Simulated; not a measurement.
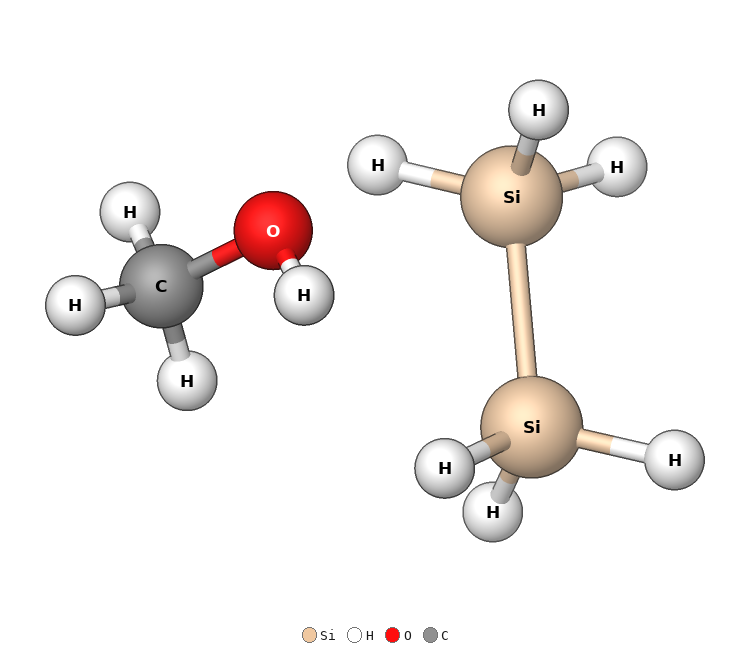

The computed structure is the end point of a PBE0-D4/def2-TZVP optimisation. Properties computed with RKS PBE0-D4/def2-TZVP.

Computed properties:

The species is CH₁₀OSi₂.
- dipole moment: 1.67 D
- dispersion correction: −21.4 kJ/mol

Time and hardware: the PBE0-D4/def2-TZVP run behind this (14 atoms in its input) took 94 s on 8 threads of Arm Neoverse V1. The host was shared with other jobs. The program was a development build.
